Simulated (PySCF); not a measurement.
# C$_{10}$H$_{8}$F$_{4}$N$_{2}$Zr: geometry relaxation

The run: geometry relaxation of C$_{10}$H$_{8}$F$_{4}$N$_{2}$Zr (ZrF4(bpy)). Method and program: PBE0-D3(BJ)/def2-SVP geometry optimisation, gas phase (PySCF 2.14.0).

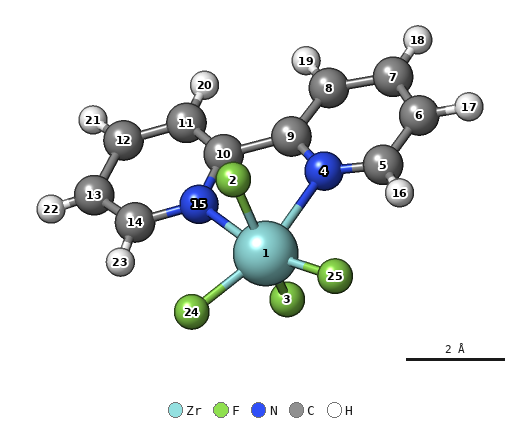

Fig. 1: The structure as given in the input (ball-and-stick view, seen at a tilt; atoms are numbered from 1 in the order of the input). Sticks mark near contacts. Bond lengths as drawn: C–C 1.36 to 1.47 Å, C–H 0.94 to 1.07 Å, C–N 1.28 to 1.38 Å, F–Zr 1.85 to 1.98 Å and N–Zr 2.33 to 2.35 Å.

Input
```
{"job": {"xc": "PBE0", "basis": "def2-SVP", "d3": "d3bj", "grid": 1, "maxiter": 40, "shake": 0.03, "kind": "geom"}, "charge": 0, "multiplicity": 1}
Zr    -1.702390    -1.841950     0.014160
F     -1.435040    -1.433560     1.831110
F     -1.480390    -1.427660    -1.860230
N      0.600670    -1.360450    -0.010550
C      1.350780    -2.394290    -0.032920
C      2.724380    -2.163810    -0.010480
C      3.242740    -0.883800    -0.005200
C      2.358650     0.191270    -0.020930
C      0.938810    -0.087740     0.055510
C     -0.112890     0.937010     0.029280
C      0.146110     2.303820     0.024790
C     -0.863410     3.216050     0.022290
C     -2.265640     2.764850    -0.022140
C     -2.425500     1.365390     0.027720
N     -1.381020     0.467490     0.003620
H      0.920590    -3.326960     0.023490
H      3.417070    -2.985560    -0.009570
H      4.248170    -0.663540     0.009520
H      2.670960     1.165440    -0.001060
H      1.111480     2.699450     0.009610
H     -0.734230     4.277240    -0.026920
H     -2.999400     3.347430    -0.017300
H     -3.348640     0.953840    -0.055690
F     -3.647080    -1.486450    -0.016960
F     -1.444770    -3.669760     0.009440
```

The first line tells a small driver script what to run in PySCF; the rest is the geometry in Å.

Launch command:
```bash
OMP_NUM_THREADS=2 python <driver script> task.json out
```

Output
```
step   0  E = -940.53068048  max force = 0.193200
step   1  E = -940.59375611  max force = 0.028565
step   2  E = -940.58085865  max force = 0.054038
step   3  E = -940.60312702  max force = 0.007941
step   4  E = -940.60312979  max force = 0.006967
step   5  E = -940.60431486  max force = 0.003910
step   6  E = -940.60421713  max force = 0.005530
step   7  E = -940.60451954  max force = 0.001449
step   8  E = -940.60455470  max force = 0.002645
step   9  E = -940.60464099  max force = 0.000884
step  10  E = -940.60464845  max force = 0.001531
step  11  E = -940.60466349  max force = 0.000764
step  12  E = -940.60467199  max force = 0.000247
optimisation converged
```

Trajectory as extended XYZ (Å, eV, eV/Å), 9 of the 13 frames kept, from step=0 to step=12
```
25
Properties=species:S:1:pos:R:3:forces:R:3 step=0 energy=-25593.14341
Zr   -1.7024   -1.8419    0.0142   -2.7541   1.9139  -1.3652
F    -1.4350   -1.4336    1.8311    0.3857   0.2388   2.0212
F    -1.4804   -1.4277   -1.8602    0.2868  -0.0193  -0.7408
N     0.6007   -1.3604   -0.0106   -4.1768   1.3602   0.3672
C     1.3508   -2.3943   -0.0329    3.9239   1.5382   0.2359
C     2.7244   -2.1638   -0.0105    0.6422  -0.8543  -0.0998
C     3.2427   -0.8838   -0.0052   -3.0653   0.4762  -0.1744
C     2.3586    0.1913   -0.0209   -3.0052  -2.6142   0.6652
C     0.9388   -0.0877    0.0555    3.3680   0.4122  -1.1276
C    -0.1129    0.9370    0.0293   -1.2687  -0.6833   0.1154
C     0.1461    2.3038    0.0248   -0.6559  -0.2695   0.0872
C    -0.8634    3.2161    0.0223   -4.3643  -0.6986  -0.4737
C    -2.2656    2.7649   -0.0221    9.9347  -6.5374   0.6990
C    -2.4255    1.3654    0.0277    4.0979   1.4084  -0.6639
N    -1.3810    0.4675    0.0036   -0.2980   2.5253   0.4022
H     0.9206   -3.3270    0.0235   -1.1063  -2.5653  -0.1322
H     3.4171   -2.9856   -0.0096    0.3261  -0.6398   0.0396
H     4.2482   -0.6635    0.0095    2.6819   0.1807  -0.0208
H     2.6710    1.1654   -0.0011    1.1112   2.7385  -0.0099
H     1.1115    2.6995    0.0096    1.9829   0.3665   0.0409
H    -0.7342    4.2772   -0.0269    0.6029   0.7796   0.0817
H    -2.9994    3.3474   -0.0173   -6.7804   5.4759  -0.0628
H    -3.3486    0.9538   -0.0557   -3.2109  -1.6548  -0.0057
F    -3.6471   -1.4865   -0.0170    0.6772  -0.0665   0.1024
F    -1.4448   -3.6698    0.0094    0.6646  -2.8109   0.0187
25
Properties=species:S:1:pos:R:3:forces:R:3 step=2 energy=-25594.50883
Zr   -1.8300   -1.8456   -0.0006    0.3988  -0.4435   0.1040
F    -1.4582   -1.3912    1.8829   -0.1273  -0.2809  -0.3427
F    -1.5425   -1.5853   -1.9243    0.0057  -0.0614   0.3482
N     0.5264   -1.4093   -0.0231   -0.3751  -0.0294  -0.0965
C     1.3827   -2.4407   -0.0237    0.2916   2.0414   0.0284
C     2.7283   -2.0744   -0.0120    2.1588  -2.4942  -0.0344
C     3.3047   -0.8046    0.0050   -1.5512  -0.3059  -0.0038
C     2.3310    0.1845    0.0108    0.9801   1.3191   0.0301
C     0.9805   -0.1368   -0.0130   -0.5834   0.0731   0.0775
C    -0.0588    0.9345   -0.0127    0.0087   0.2988   0.0102
C     0.1453    2.3249    0.0028    0.9174  -0.2775  -0.0076
C    -0.9379    3.2026    0.0082    1.0805   1.3959   0.0492
C    -2.2329    2.7598    0.0037   -0.4383   0.0319   0.0642
C    -2.3072    1.3837   -0.0223   -2.7788  -1.6411   0.0851
N    -1.3173    0.5015   -0.0255   -0.1876   0.2650  -0.1927
H     1.0009   -3.4863   -0.0304    0.1939   0.7266   0.0056
H     3.4263   -2.9160   -0.0189    0.0970  -0.1274   0.0086
H     4.3960   -0.6002    0.0141   -0.7223  -0.2678   0.0037
H     2.6544    1.2409    0.0411   -0.3446  -0.3726  -0.0497
H     1.1698    2.7281    0.0153   -0.3705  -0.0617  -0.0144
H    -0.7547    4.2848    0.0240    0.2081  -0.1521   0.0053
H    -3.1336    3.4332    0.0403    0.9267  -0.8101  -0.1031
H    -3.3036    0.8854   -0.0208    0.4274   0.3617  -0.0346
F    -3.6971   -1.4179   -0.0172   -0.3164   0.1390   0.0568
F    -1.5823   -3.7917    0.0669    0.1010   0.6730   0.0025
25
Properties=species:S:1:pos:R:3:forces:R:3 step=3 energy=-25595.11478
Zr   -1.8059   -1.8539    0.0044    0.1105  -0.1663   0.0556
F    -1.4587   -1.4244    1.8835   -0.0392  -0.1376  -0.0759
F    -1.5094   -1.5745   -1.9055    0.0126  -0.0352   0.0717
N     0.5371   -1.3746   -0.0222   -0.1188  -0.0223  -0.0586
C     1.4065   -2.3875   -0.0265   -0.0339   0.4084   0.0206
C     2.7760   -2.1457   -0.0162    0.3833  -0.3484  -0.0288
C     3.2462   -0.8361    0.0029   -0.1603   0.0162   0.0091
C     2.3177    0.2018    0.0115    0.2380   0.2220  -0.0015
C     0.9553   -0.0968   -0.0111   -0.0935  -0.0580   0.0703
C    -0.1028    0.9520   -0.0120   -0.1717   0.0395   0.0043
C     0.1530    2.3293    0.0031    0.3426  -0.1631  -0.0149
C    -0.9087    3.2264    0.0070    0.0375   0.1831   0.0292
C    -2.2111    2.7454    0.0002   -0.2379   0.2223   0.0402
C    -2.3890    1.3686   -0.0257   -0.3497  -0.3849   0.1064
N    -1.3697    0.5102   -0.0262    0.0451   0.0546  -0.1272
H     0.9870   -3.4049   -0.0347    0.0367   0.2391   0.0045
H     3.4691   -2.9907   -0.0249   -0.0201   0.0374   0.0075
H     4.3222   -0.6190    0.0117   -0.2066  -0.0648   0.0115
H     2.6648    1.2391    0.0411   -0.0850  -0.1343  -0.0363
H     1.1794    2.7041    0.0161   -0.0896  -0.0342  -0.0115
H    -0.7214    4.3045    0.0226    0.0471  -0.0875   0.0076
H    -3.0783    3.4235    0.0336    0.2747  -0.2544  -0.0750
H    -3.3883    0.9055   -0.0244    0.1985   0.1332  -0.0299
F    -3.6895   -1.4689   -0.0080   -0.2224   0.1214   0.0343
F    -1.4916   -3.7697    0.0703    0.1019   0.2138  -0.0134
25
Properties=species:S:1:pos:R:3:forces:R:3 step=4 energy=-25595.11486
Zr   -1.8247   -1.8568    0.0229   -0.1637  -0.0993   0.1670
F    -1.5121   -1.5861    1.9311    0.0573   0.1249  -0.1201
F    -1.4177   -1.5156   -1.8531   -0.1568  -0.1141  -0.1834
N     0.5224   -1.3702   -0.0190    0.1406   0.0643   0.2059
C     1.4136   -2.3563   -0.0406    0.0005  -0.1721   0.0392
C     2.7865   -2.1260   -0.0364    0.0126   0.0012  -0.0182
C     3.2348   -0.8101   -0.0058   -0.1203  -0.0006  -0.0044
C     2.2983    0.2185    0.0135    0.0036  -0.0488  -0.0076
C     0.9367   -0.0966    0.0038   -0.0471   0.0550  -0.0421
C    -0.1250    0.9374    0.0024    0.2713   0.0039   0.0018
C     0.1744    2.3009    0.0132   -0.3583  -0.0410  -0.0141
C    -0.8846    3.2015    0.0047   -0.0549   0.3243  -0.0176
C    -2.2009    2.7463   -0.0179    0.2682  -0.1768   0.0088
C    -2.4024    1.3694   -0.0283   -0.1132   0.0089  -0.0182
N    -1.3920    0.5031   -0.0185    0.0706   0.0201   0.1942
H     0.9976   -3.3673   -0.0536    0.0097  -0.0512  -0.0014
H     3.4829   -2.9648   -0.0543   -0.0071  -0.0287  -0.0001
H     4.3016   -0.5811    0.0011    0.0316  -0.0010   0.0042
H     2.6303    1.2550    0.0358    0.0100   0.0083  -0.0019
H     1.2040    2.6559    0.0262   -0.0408   0.0143   0.0050
H    -0.6808    4.2737    0.0112    0.0175   0.0473   0.0107
H    -3.0487    3.4313   -0.0232   -0.0076   0.0119  -0.0092
H    -3.4019    0.9268   -0.0472   -0.0440  -0.0127   0.0211
F    -3.7246   -1.4681    0.0305    0.1357   0.0576  -0.0831
F    -1.4779   -3.7570    0.0717    0.0845   0.0045  -0.1363
25
Properties=species:S:1:pos:R:3:forces:R:3 step=6 energy=-25595.14444
Zr   -1.8085   -1.8563   -0.0023   -0.0200   0.0079  -0.0563
F    -1.4464   -1.4763    1.8778   -0.0496  -0.0617   0.0652
F    -1.5217   -1.5777   -1.9124    0.0340   0.0036   0.0355
N     0.5332   -1.3625   -0.0196   -0.0591  -0.0231  -0.0506
C     1.4074   -2.3672   -0.0234    0.0261   0.1035   0.0036
C     2.7803   -2.1412   -0.0138    0.0152  -0.0226   0.0019
C     3.2312   -0.8255    0.0024    0.0724   0.0167   0.0014
C     2.3104    0.2176    0.0076   -0.0020  -0.0552   0.0035
C     0.9477   -0.0868   -0.0052   -0.0842  -0.0705  -0.0003
C    -0.1158    0.9494   -0.0027    0.0621  -0.0523  -0.0049
C     0.1686    2.3170    0.0120   -0.2799  -0.1107   0.0005
C    -0.9006    3.2071    0.0159    0.0736   0.2843   0.0086
C    -2.2091    2.7363    0.0066    0.0124  -0.0363   0.0040
C    -2.4064    1.3592   -0.0102    0.0784  -0.0028   0.0052
N    -1.3832    0.5067   -0.0153    0.0973  -0.0421  -0.0581
H     0.9820   -3.3763   -0.0319   -0.0057   0.0346  -0.0029
H     3.4724   -2.9847   -0.0183    0.0079   0.0141   0.0023
H     4.3018   -0.6068    0.0117   -0.0132  -0.0053   0.0004
H     2.6546    1.2516    0.0229   -0.0004  -0.0269  -0.0050
H     1.1952    2.6828    0.0210   -0.0458   0.0042  -0.0004
H    -0.7043    4.2815    0.0280   -0.0125   0.0215   0.0008
H    -3.0657    3.4138    0.0134    0.0583  -0.0165  -0.0052
H    -3.4050    0.9099   -0.0172    0.0390  -0.0086  -0.0063
F    -3.6978   -1.4550   -0.0092   -0.0707   0.0486   0.0519
F    -1.4304   -3.7527    0.0329    0.0664  -0.0045   0.0050
25
Properties=species:S:1:pos:R:3:forces:R:3 step=8 energy=-25595.15363
Zr   -1.8184   -1.8603    0.0007   -0.1360   0.0263  -0.0092
F    -1.4761   -1.5250    1.8929   -0.0143  -0.0026   0.0070
F    -1.5167   -1.5575   -1.9031    0.0067  -0.0172  -0.0018
N     0.5275   -1.3659   -0.0183    0.0692   0.0338   0.0098
C     1.4122   -2.3592   -0.0264    0.0167  -0.1149   0.0099
C     2.7861   -2.1344   -0.0183   -0.0536   0.0417   0.0052
C     3.2338   -0.8179    0.0002    0.0215   0.0073  -0.0027
C     2.3065    0.2189    0.0076   -0.0364  -0.1087   0.0037
C     0.9446   -0.0925   -0.0014   -0.0296   0.1062  -0.0285
C    -0.1172    0.9418    0.0011    0.0481   0.0379   0.0002
C     0.1588    2.3102    0.0148    0.0114   0.0702   0.0048
C    -0.8951    3.2187    0.0161   -0.0377  -0.1101  -0.0100
C    -2.1997    2.7358    0.0027    0.0205  -0.0048   0.0028
C    -2.3963    1.3573   -0.0092   -0.0052   0.0564  -0.0303
N    -1.3810    0.4972   -0.0121    0.0082  -0.0022   0.0267
H     0.9897   -3.3676   -0.0360    0.0003  -0.0426  -0.0051
H     3.4795   -2.9759   -0.0244    0.0000  -0.0095  -0.0006
H     4.3019   -0.5944    0.0090    0.0342   0.0042  -0.0020
H     2.6439    1.2540    0.0204    0.0058   0.0094   0.0032
H     1.1861    2.6710    0.0240    0.0145   0.0053   0.0031
H    -0.6952    4.2921    0.0259   -0.0025   0.0046   0.0012
H    -3.0568    3.4083   -0.0001   -0.0462   0.0276   0.0078
H    -3.3943    0.9114   -0.0208   -0.0387  -0.0103   0.0075
F    -3.7133   -1.4504    0.0037    0.0933   0.0050   0.0163
F    -1.4204   -3.7521    0.0214    0.0500  -0.0125  -0.0189
25
Properties=species:S:1:pos:R:3:forces:R:3 step=9 energy=-25595.15598
Zr   -1.8136   -1.8577   -0.0009   -0.0455   0.0155  -0.0089
F    -1.4772   -1.5288    1.8937   -0.0121  -0.0001   0.0017
F    -1.5070   -1.5545   -1.9041   -0.0058  -0.0117  -0.0025
N     0.5300   -1.3621   -0.0181   -0.0018   0.0047   0.0159
C     1.4093   -2.3613   -0.0250   -0.0045  -0.0412   0.0026
C     2.7834   -2.1408   -0.0170   -0.0289   0.0331   0.0016
C     3.2348   -0.8256   -0.0007    0.0201  -0.0034   0.0004
C     2.3102    0.2137    0.0062   -0.0073   0.0028  -0.0013
C     0.9465   -0.0879   -0.0026    0.0129   0.0024  -0.0124
C    -0.1146    0.9487    0.0014    0.0043  -0.0022  -0.0034
C     0.1562    2.3185    0.0155    0.0054   0.0106   0.0005
C    -0.9039    3.2198    0.0168    0.0106  -0.0130  -0.0003
C    -2.2073    2.7362    0.0038    0.0034  -0.0120  -0.0050
C    -2.3982    1.3574   -0.0093   -0.0096   0.0117  -0.0063
N    -1.3786    0.5016   -0.0109    0.0158  -0.0109   0.0142
H     0.9827   -3.3687   -0.0351   -0.0040  -0.0110  -0.0002
H     3.4741   -2.9850   -0.0223    0.0006  -0.0011  -0.0007
H     4.3042   -0.6052    0.0069    0.0106   0.0061  -0.0008
H     2.6529    1.2475    0.0180    0.0036   0.0093   0.0023
H     1.1820    2.6848    0.0254    0.0073   0.0007   0.0012
H    -0.7077    4.2940    0.0278   -0.0023   0.0043  -0.0003
H    -3.0671    3.4067    0.0025   -0.0135   0.0101   0.0050
H    -3.3951    0.9072   -0.0188   -0.0118  -0.0061   0.0018
F    -3.7058   -1.4475    0.0031    0.0216   0.0109   0.0086
F    -1.4002   -3.7472    0.0144    0.0308  -0.0095  -0.0137
25
Properties=species:S:1:pos:R:3:forces:R:3 step=10 energy=-25595.15618
Zr   -1.8131   -1.8577   -0.0039    0.0251   0.0014  -0.0026
F    -1.4855   -1.5350    1.8936   -0.0076  -0.0024  -0.0029
F    -1.5064   -1.5530   -1.9067   -0.0085  -0.0029  -0.0075
N     0.5298   -1.3616   -0.0172   -0.0230  -0.0068   0.0154
C     1.4065   -2.3640   -0.0225    0.0210   0.0787  -0.0007
C     2.7797   -2.1377   -0.0147    0.0451  -0.0526  -0.0026
C     3.2354   -0.8238   -0.0012   -0.0247  -0.0048   0.0016
C     2.3109    0.2159    0.0046    0.0106   0.0042  -0.0045
C     0.9477   -0.0872   -0.0037   -0.0194  -0.0164   0.0033
C    -0.1140    0.9492    0.0016   -0.0270  -0.0075  -0.0064
C     0.1562    2.3194    0.0157    0.0147   0.0091  -0.0024
C    -0.9044    3.2201    0.0175    0.0071  -0.0447   0.0051
C    -2.2069    2.7333    0.0057   -0.0657   0.0429  -0.0071
C    -2.4002    1.3548   -0.0080    0.0559   0.0190   0.0133
N    -1.3784    0.5011   -0.0092    0.0177  -0.0255  -0.0001
H     0.9801   -3.3721   -0.0323   -0.0005   0.0165   0.0023
H     3.4705   -2.9820   -0.0191    0.0051   0.0016  -0.0004
H     4.3056   -0.6049    0.0053   -0.0110  -0.0050   0.0004
H     2.6533    1.2503    0.0152   -0.0044  -0.0064   0.0006
H     1.1822    2.6861    0.0255   -0.0032  -0.0036  -0.0006
H    -0.7097    4.2948    0.0290   -0.0076  -0.0067  -0.0010
H    -3.0676    3.4039    0.0069    0.0062  -0.0019   0.0005
H    -3.3976    0.9041   -0.0151    0.0143   0.0038  -0.0031
F    -3.7030   -1.4457    0.0007   -0.0320   0.0107   0.0032
F    -1.3814   -3.7445    0.0029    0.0118  -0.0006  -0.0034
25
Properties=species:S:1:pos:R:3:forces:R:3 step=12 energy=-25595.15682
Zr   -1.8129   -1.8586   -0.0071   -0.0064   0.0087  -0.0101
F    -1.4948   -1.5444    1.8931   -0.0027   0.0013  -0.0012
F    -1.5114   -1.5474   -1.9100   -0.0005   0.0004   0.0012
N     0.5307   -1.3604   -0.0140   -0.0053  -0.0063   0.0095
C     1.4100   -2.3603   -0.0192   -0.0019  -0.0042  -0.0021
C     2.7837   -2.1372   -0.0131   -0.0031   0.0048   0.0002
C     3.2363   -0.8223   -0.0011   -0.0009  -0.0016  -0.0002
C     2.3109    0.2165    0.0043    0.0012   0.0127  -0.0006
C     0.9475   -0.0862   -0.0021    0.0075  -0.0094  -0.0048
C    -0.1144    0.9491    0.0024    0.0037  -0.0051  -0.0021
C     0.1546    2.3194    0.0151   -0.0064  -0.0011   0.0000
C    -0.9078    3.2177    0.0175    0.0082   0.0072  -0.0006
C    -2.2106    2.7320    0.0071   -0.0045  -0.0051  -0.0005
C    -2.3994    1.3530   -0.0045   -0.0011   0.0006  -0.0007
N    -1.3777    0.4993   -0.0067    0.0053  -0.0017   0.0066
H     0.9829   -3.3677   -0.0280   -0.0008  -0.0019   0.0009
H     3.4748   -2.9811   -0.0174    0.0005  -0.0006  -0.0002
H     4.3059   -0.6018    0.0040    0.0019   0.0018   0.0000
H     2.6526    1.2508    0.0132    0.0016   0.0032   0.0009
H     1.1799    2.6875    0.0233    0.0007  -0.0006  -0.0003
H    -0.7145    4.2926    0.0276   -0.0005   0.0018  -0.0004
H    -3.0716    3.4015    0.0082   -0.0040   0.0035   0.0010
H    -3.3956    0.9006   -0.0115   -0.0024  -0.0014   0.0002
F    -3.7050   -1.4472   -0.0016    0.0099  -0.0059   0.0014
F    -1.3639   -3.7416   -0.0090    0.0000  -0.0008   0.0019
```

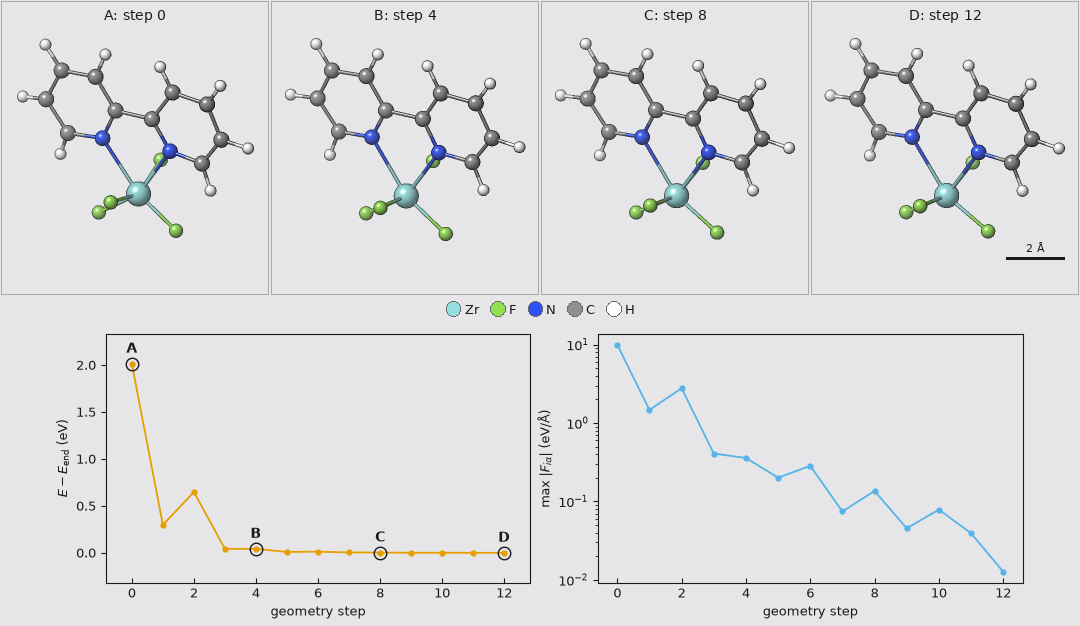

Fig. 2: Frames of the relaxation (ball-and-stick view, seen at a tilt) above the curves, on which the letters mark them (steps are counted from 0).

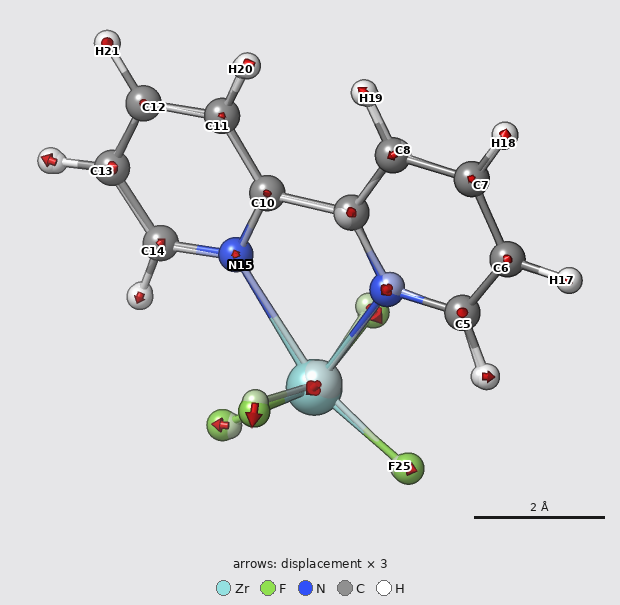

Fig. 3: Start (faint) and end (solid) with the displacements as red arrows, magnified 3 times (ball-and-stick view, seen at a tilt). The two geometries are laid on each other by the best rigid fit. The largest moves after the best rigid fit, 0.13 Å, are those of F2 and F3. Largest moves by element: F 0.13 Å, Zr 0.12 Å, H 0.09 Å, N 0.08 Å, C 0.08 Å. Among the contacts that change: C13–H22 0.937 → 1.091 Å, Zr1–F25 1.846 → 1.936 Å, C12–C13 1.474 → 1.390 Å, C14–H23 1.014 → 1.094 Å. Among the angles that change: C5–N4–C9 129.2° → 120.6°, N15–Zr1–F25 164.1° → 156.1°, F24–Zr1–F25 108.4° → 115.7°. The energy falls by 2.013 eV in 12 geometry steps. Largest force component: 9.9 eV/Å at the start, 0.013 eV/Å at the end. (Atoms are counted from 1 in the order of the input.)

Key numbers

```json
{"quantity": "outcome", "value": "converged"}
{"quantity": "total energy", "value": "−940.604672 hartree"}
{"quantity": "dipole moment", "value": "10.25 D"}
{"quantity": "point group", "value": "C2v"}
{"quantity": "hardware", "value": "2 CPU threads, shared host"}
{"quantity": "wall time", "value": "9.3 min (CPU time 21 min)"}
{"quantity": "peak memory", "value": "2.6 GiB"}
```

Hardware used: 2 threads of Intel Xeon 6975P-C. The machine was shared with other jobs.
